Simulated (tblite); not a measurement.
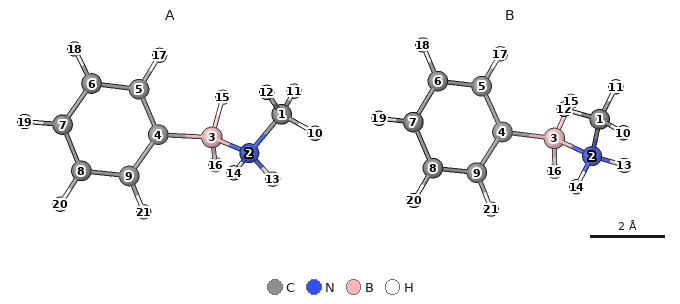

Two geometries of C7H12BN, drawn at one scale. One is the start of a relaxation, the other its converged end. A ball-and-stick model, seen face on.

All numbers below come from GFN2-xTB geometry optimisation, gas phase (tblite 0.8.0). 

Q: Which geometry has the lower energy?

A: Structure B is the relaxed one. After 126 geometry steps the energy has fallen by 74.3 kJ/mol. H12 moves most after the best rigid fit: 1.25 Å. Largest moves by element: H 1.25 Å, C 0.70 Å, B 0.46 Å, N 0.31 Å. Near-neighbour distances that change, for instance: N2–B3 1.520 → 1.653 Å, N2–H13 1.080 → 1.016 Å, B3–C4 1.554 → 1.608 Å, C1–H10 1.131 → 1.092 Å. Bond angles that change, for instance: N2–B3–C4 114.6° → 104.1°, H15–B3–H16 103.9° → 113.2°, B3–N2–H14 113.8° → 105.3°. Groups turn about N2–B3 by about 40°. The run took 1.5 s on 1 thread of Arm Neoverse N1, with other jobs on the host.
